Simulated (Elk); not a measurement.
**Run report: Ni, single-point calculation**

- system: Ni (slab, 6 atoms in the cell)
- method: DFT, PBE, all-electron APW+lo, Dirac cores, scalar-relativistic bands (Elk 11.2.3 (patched build))

The run did not end well. It belongs to a series of runs on one base structure; here: base; settings varied at random: nempty 3, ptnucl False, nxoapwlo 1.

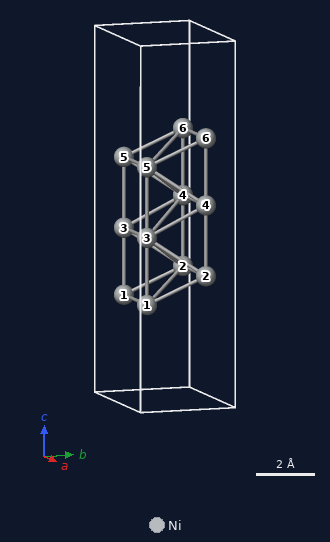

Figure 1. The structure as given in the input (ball-and-stick view of the 2 × 1 repeat of the cell, with the vacuum cut short, seen slightly off an axis; atoms are numbered from 1 in the order of the input). Near neighbours in the crystal (not all of them lie inside the picture): Ni has 7 Ni at 2.38 to 2.49 Å; Ni has 11 Ni at 2.43 to 2.51 Å; Ni has 12 Ni at 2.38 to 2.51 Å.

### The input (elk.in)
```
tasks
  0

xctype
  20

rgkmax
  7.0

gmaxvr
  12.0

lmaxapw
  8

lmaxo
  6

lmaxi
  3

nrmtscf
  1.5

nempty
  3

epspot
  1e-06

epsengy
  1e-05

maxscl
  120

lradstp
  4

swidth
  0.00184

nxoapwlo
  1

reducebf
  0.5

spinpol
  .true.

tshift
  .false.

ptnucl
  .false.

sppath
  './'

avec
  4.70170826377 0.00000000000 0.00000000000
  0.00000000000 6.64921959299 0.00000000000
  0.00000000000 0.00000000000 36.32072508792

atoms
  1
  'Ni.in'
  6
  0.250000000000 0.250000000000 0.343625631438   0.000 0.000 -0.500
  0.750000000000 0.750000000000 0.401763097234   0.000 0.000 -0.500
  0.250000000000 0.250000000000 0.467554554485   0.000 0.000 -0.500
  0.750000000000 0.750000000000 0.532445463773   0.000 0.000 -0.500
  0.250000000000 0.250000000000 0.598236917976   0.000 0.000 -0.500
  0.750000000000 0.750000000000 0.656374335094   0.000 0.000 -0.500

ngridk
  13 9 1
```

Run as:
```bash
OMP_NUM_THREADS=2 elk
```

### INFO.OUT (set-up, first and last loops)
```
┌─────────────────────────┐
│ Elk code version 11.2.3 │
└─────────────────────────┘

All units are atomic (Hartree, Bohr, etc.)

┌─────────────────────────────────────────────────┐
│ Ground-state run starting from atomic densities │
└─────────────────────────────────────────────────┘

Lattice vectors :
   4.701708264       0.000000000       0.000000000
   0.000000000       6.649219593       0.000000000
   0.000000000       0.000000000       36.32072509

Reciprocal lattice vectors :
   1.336362223       0.000000000       0.000000000
   0.000000000      0.9449507900       0.000000000
   0.000000000       0.000000000      0.1729917366

Unit cell volume      :    1135.483595
Brillouin zone volume :   0.2184533661

Muffin-tin inner radius fraction :   0.1000000000E-01

Nuclei treated as charged spheres

Species : 1 (Ni)
 parameters loaded from : Ni.in
 name : nickel
 nuclear charge    :   -28.00000000
 electronic charge :    28.00000000
 atomic mass :    106991.5231
 muffin-tin radius :    2.160000000
 number of radial points in muffin-tin :    749
 inner part over the whole radius :   0.9952447818E-02
 number on inner part of muffin-tin    :    533
 approximate nuclear radius :   0.7325707712E-04
 number of mesh points to nuclear radius :    267
 atomic positions (lattice), magnetic fields (Cartesian) :
  1 :   0.25000000  0.25000000  0.34362563    0.00000000  0.00000000 -0.50000000
  2 :  -0.25000000 -0.25000000  0.40176310    0.00000000  0.00000000 -0.50000000
  3 :   0.25000000  0.25000000  0.46755455    0.00000000  0.00000000 -0.50000000
  4 :  -0.25000000 -0.25000000 -0.46755454    0.00000000  0.00000000 -0.50000000
  5 :   0.25000000  0.25000000 -0.40176308    0.00000000  0.00000000 -0.50000000
  6 :  -0.25000000 -0.25000000 -0.34362566    0.00000000  0.00000000 -0.50000000

Total number of atoms per unit cell :    6
Total muffin-tin volume :    253.2801257
 ratio of muffin-tin to unit cell volume :   0.2230592559

Spin treatment :
 spin-polarised
 global magnetic field (Cartesian) :    0.000000000       0.000000000       0.000000000
 collinear magnetisation in z-direction

Number of Bravais lattice symmetries :    8
Number of crystal symmetries         :    8
Crystal has inversion symmetry
Real symmetric eigensolver will be used

k-point grid :     13     9     1
k-point offset :    0.000000000       0.000000000       0.000000000
k-point set is reduced with full crystal symmetry group
Total number of k-points :       35

Muffin-tin radius times maximum |G+k| :    7.000000000
 using average radius
Maximum |G+k| for APW functions       :    3.240740741
Maximum (1/2)|G+k|²                   :    5.251200274
Maximum |G| for potential and density :    12.00000000
Constant for pseudocharge density :    6
 order of it for each species :   13
 order of it for pair densities of each species (exact exchange by exxq0 0: 13) :   10
Radial integration step length :    4

G-vector grid sizes :     18    27   140
Number of G-vectors :    33011

Maximum angular momentum used for
 APW functions            :    8
 outer part of muffin-tin :    6
 inner part of muffin-tin :    3

Total nuclear charge    :   -168.0000000
Total core charge       :    72.00000000
Total valence charge    :    96.00000000
Total excess charge     :    0.000000000
Total electronic charge :    168.0000000

Effective Wigner radius, rₛ :    1.172900013

Number of empty states         :     18
Total number of valence states :    134
Total number of core states    :     72

Third-order local-orbitals added for an l without core states : T
Total number of local-orbitals :    132

Exchange-correlation functional :     20     0     0
 Perdew-Burke-Ernzerhof, Phys. Rev. Lett. 77, 3865 (1996)
 gradient requirement :    1
 generalised gradient approximation (GGA)

Smearing type :    3
 Fermi-Dirac
Smearing width :   0.1840000000E-02
Effective electronic temperature (K) :    581.0260456

Mixing type :    3
 Broyden mixing, J. Phys. A: Math. Gen. 17, L317 (1984)

Kohn-Sham potential initialised from atomic data

┌──────────────────────────────┐
│ Self-consistent loop started │
└──────────────────────────────┘

┌─────────────────┐
│ Loop number : 1 │
└─────────────────┘

Energies :
 Fermi                       :    -0.88516309460112E-01
 sum of occupied eigenvalues :     -5309.7307184457
 electron kinetic            :      9265.9314265366
 core electron kinetic       :      8319.0748877005
 Coulomb                     :     -18013.905069596
 Coulomb potential           :     -13986.360707866
 nuclear-nuclear             :      5098.4817972439
 electron-nuclear            :     -32262.222104519
 Hartree                     :      9149.8352376789
 Madelung                    :     -11020.724715663
 xc potential                :     -588.86379899787
 xc effective B-field        :    -0.18792099766757
 external B-field            :      0.0000000000000
 exchange                    :     -373.61152106518
 correlation                 :     -8.0094936664434
 electron entropic           :    -0.29060430996954E-02
 total energy                :     -9129.5975638346
 (external B-field energy excluded from total)

Density of states at Fermi energy :    257.6019770
 (states/Hartree/unit cell)

Estimated indirect band gap :   0.1311081077E-03
 from k-point 33 to k-point 19
Estimated direct band gap   :   0.6313966044E-03
 at k-point 3

Charges :
 core                        :    72.00000000
 valence                     :    96.00000000
 interstitial                :    7.687506195
 muffin-tins (core leakage)
  species : 1 (Ni)
   atom 1                    :    26.26726554     (  0.9642551897E-03)
   atom 2                    :    26.87664771     (  0.9904009733E-03)
   atom 3                    :    27.01233365     (  0.9960529380E-03)
   atom 4                    :    27.01233365     (  0.9960529380E-03)
   atom 5                    :    26.87664771     (  0.9904009733E-03)
   atom 6                    :    26.26726554     (  0.9642551897E-03)
 total in muffin-tins        :    160.3124938
 total calculated charge     :    167.9935956
 total charge                :    168.0000000
 error                       :   0.6404364729E-02

Moments :
 interstitial                :  -0.1143284931
 muffin-tins
  species : 1 (Ni)
   atom 1                    :    1.520432803
   atom 2                    :    1.059941700
   atom 3                    :   0.9300007351
   atom 4                    :   0.9300007351
   atom 5                    :    1.059941700
   atom 6                    :    1.520432803
 total in muffin-tins        :    7.020750477
 total moment                :    6.906421984

┌─────────────────┐
│ Loop number : 2 │
└─────────────────┘

Energies :
 Fermi                       :    -0.84646973822190E-01
 sum of occupied eigenvalues :     -5308.8613524117
 electron kinetic            :      9401.8846847962
 core electron kinetic       :      8379.5061791258
 Coulomb                     :     -18014.109127113
 Coulomb potential           :     -14009.370330722
 nuclear-nuclear             :      5098.4817972439
 electron-nuclear            :     -32239.623084359
 Hartree                     :      9127.0321600029
 Madelung                    :     -11009.423961752
 xc potential                :     -701.04049058690
 xc effective B-field        :    -0.17925132575736
 external B-field            :      0.0000000000000
 exchange                    :     -373.58436921854
 correlation                 :     -8.0082263216780
 electron entropic           :    -0.29964535879361E-02
 total energy                :     -8993.8200343102
 (external B-field energy excluded from total)

Density of states at Fermi energy :    266.2231495
 (states/Hartree/unit cell)

Estimated indirect band gap :   0.5689412305E-03
 from k-point 25 to k-point 19
Estimated direct band gap   :   0.9886161542E-03
 at k-point 19

Charges :
 core                        :    72.00000000
 valence                     :    96.00000000
 interstitial                :    7.701875836
 muffin-tins (core leakage)
  species : 1 (Ni)
   atom 1                    :    26.49100022     (  0.9627908960E-03)
   atom 2                    :    26.83506737     (  0.9907510218E-03)
   atom 3                    :    26.82299449     (  0.9969688456E-03)
   atom 4                    :    26.82299449     (  0.9969688456E-03)
   atom 5                    :    26.83506737     (  0.9907510218E-03)
   atom 6                    :    26.49100022     (  0.9627908960E-03)
 total in muffin-tins        :    160.2981242
 total calculated charge     :    167.9936059
 total charge                :    168.0000000
 error                       :   0.6394135637E-02

Moments :
 interstitial                :  -0.1286798593
 muffin-tins
  species : 1 (Ni)
   atom 1                    :    1.314046153
   atom 2                    :    1.087069535
   atom 3                    :    1.088999833
   atom 4                    :    1.088999833
   atom 5                    :    1.087069535
   atom 6                    :    1.314046153
 total in muffin-tins        :    6.980231043
 total moment                :    6.851551184

RMS change in Kohn-Sham potential (target) :    65.42171004     (  0.1000000000E-05)
Absolute change in total energy (target)   :    135.7775295     (  0.1000000000E-04)

[... loops left out ...]

┌──────────────────┐
│ Loop number : 39 │
└──────────────────┘

Energies :
 Fermi                       :     0.18325423854109E-01
 sum of occupied eigenvalues :     -5284.3376774136
 electron kinetic            :      9270.4191685150
 core electron kinetic       :      8319.3451714379
 Coulomb                     :     -18013.689410531
 Coulomb potential           :     -14059.146178645
 nuclear-nuclear             :      5098.4817972439
 electron-nuclear            :     -32189.166438067
 Hartree                     :      9076.9952302917
 Madelung                    :     -10984.116321209
 xc potential                :     -495.54653584422
 xc effective B-field        :    -0.64135170853471E-01
 external B-field            :      0.0000000000000
 exchange                    :     -373.53335847315
 correlation                 :     -7.9932243665173
 electron entropic           :    -0.32252919064936E-02
 total energy                :     -9124.8000501476
 (external B-field energy excluded from total)

Density of states at Fermi energy :    286.7649679
 (states/Hartree/unit cell)

Estimated indirect band gap :   0.1086646122E-03
 from k-point 34 to k-point 18
Estimated direct band gap   :   0.9058776519E-03
 at k-point 27

Charges :
 core                        :    72.00000000
 valence                     :    96.00000000
 interstitial                :    7.685264842
 muffin-tins (core leakage)
  species : 1 (Ni)
   atom 1                    :    26.65842881     (  0.9774597711E-03)
   atom 2                    :    26.74245831     (  0.9794741425E-03)
   atom 3                    :    26.75648046     (  0.9829805092E-03)
   atom 4                    :    26.75648046     (  0.9829805092E-03)
   atom 5                    :    26.74245831     (  0.9794741425E-03)
   atom 6                    :    26.65842881     (  0.9774597711E-03)
 total in muffin-tins        :    160.3147352
 total calculated charge     :    167.9934632
 total charge                :    168.0000000
 error                       :   0.6536807631E-02

Moments :
 interstitial                :   0.6442622547E-01
 muffin-tins
  species : 1 (Ni)
   atom 1                    :  -0.7610890624
   atom 2                    :  -0.6346604660
   atom 3                    :  -0.6393062315
   atom 4                    :  -0.6393062315
   atom 5                    :  -0.6346604660
   atom 6                    :  -0.7610890624
 total in muffin-tins        :   -4.070111520
 total moment                :   -4.005685294

RMS change in Kohn-Sham potential (target) :   0.2260023003E-03 (  0.1000000000E-05)
Absolute change in total energy (target)   :   0.1670243619E-03 (  0.1000000000E-04)

┌──────────────────┐
│ Loop number : 40 │
└──────────────────┘
```

### File EVALCORE.OUT
```
Species :    1 (Ni), atom :    1
 n =  1, l =  0, k =  1 :   -301.4096446
 n =  2, l =  0, k =  1 :   -35.74673089
 n =  2, l =  1, k =  1 :   -31.13970652
 n =  2, l =  1, k =  2 :   -30.49706609
 n =  3, l =  0, k =  1 :   -3.763976597

Species :    1 (Ni), atom :    2
 n =  1, l =  0, k =  1 :   -301.4197229
 n =  2, l =  0, k =  1 :   -35.76165967
 n =  2, l =  1, k =  1 :   -31.15412572
 n =  2, l =  1, k =  2 :   -30.51153438
 n =  3, l =  0, k =  1 :   -3.775410387

Species :    1 (Ni), atom :    3
 n =  1, l =  0, k =  1 :   -301.4199054
 n =  2, l =  0, k =  1 :   -35.76178753
 n =  2, l =  1, k =  1 :   -31.15425305
 n =  2, l =  1, k =  2 :   -30.51166175
 n =  3, l =  0, k =  1 :   -3.776030047

Species :    1 (Ni), atom :    4
 n =  1, l =  0, k =  1 :   -301.4199054
 n =  2, l =  0, k =  1 :   -35.76178753
 n =  2, l =  1, k =  1 :   -31.15425305
 n =  2, l =  1, k =  2 :   -30.51166175
 n =  3, l =  0, k =  1 :   -3.776030047

Species :    1 (Ni), atom :    5
 n =  1, l =  0, k =  1 :   -301.4197229
 n =  2, l =  0, k =  1 :   -35.76165967
 n =  2, l =  1, k =  1 :   -31.15412572
 n =  2, l =  1, k =  2 :   -30.51153438
 n =  3, l =  0, k =  1 :   -3.775410387

Species :    1 (Ni), atom :    6
 n =  1, l =  0, k =  1 :   -301.4096446
 n =  2, l =  0, k =  1 :   -35.74673089
 n =  2, l =  1, k =  1 :   -31.13970652
 n =  2, l =  1, k =  2 :   -30.49706609
 n =  3, l =  0, k =  1 :   -3.763976597
```

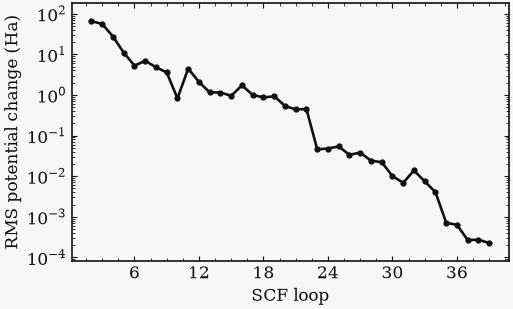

Figure 2. Convergence of the self-consistent field: RMS potential change against the SCF loop. The run ended after 39 loops.

### What the run reported

| quantity | value |
| --- | --- |
| outcome | stopped at the time limit |
| hardware | 2 threads of Arm Neoverse V2, 24 GiB of memory available, shared host |
| wall time | 8.3 min (CPU time 16 min) |
| peak memory | 0.19 GiB |

### What went wrong

Settings chosen away from the usual ones: base; settings drawn wide: nempty 3, ptnucl False, nxoapwlo 1. The run was cut off by its time limit, so the output is incomplete.
